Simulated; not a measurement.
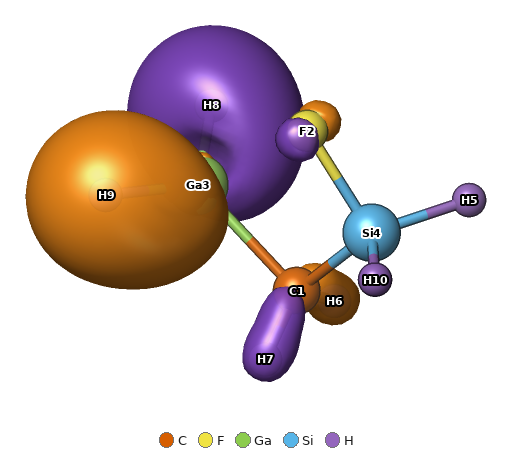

Figure. CH$_{6}$FGaSi. The HOMO−1 at ±0.1 Å⁻³ᐟ² (orange and purple are the two phases), seen at a tilt.

Geometry: r2SCAN-D4/def2-SVP.

Computed with an electronic-structure code, isolated molecule in a Gaussian basis; Kohn-Sham density functional theory, functional PBE0.

```xyz
10

C     0.2330    1.0634   -0.5920
F    -0.8496   -1.3365   -0.0243
Ga    0.4524    0.1752    1.2036
Si   -0.7860   -0.2746   -1.3379
H    -0.1680   -1.0558   -2.4429
H     1.1993    1.2123   -1.0985
H    -0.2969    2.0254   -0.5131
H     1.7295   -0.6931    1.4372
H    -0.5600    0.5512    2.3319
H    -2.2044    0.0510   -1.6466
```

Describe this orbital and give its energy.

Answer. By Hirshfeld shares it lies mainly on Ga3 (about 35 %), H8 (about 30 %) and H9 (about 30 %). Its energy is −8.31 eV.

Run time: the run behind this (10 atoms in its input) took 7.5 s of wall time on 2 threads of AMD EPYC 7R43 (Zen 3). The host was shared, and the program was a development build.
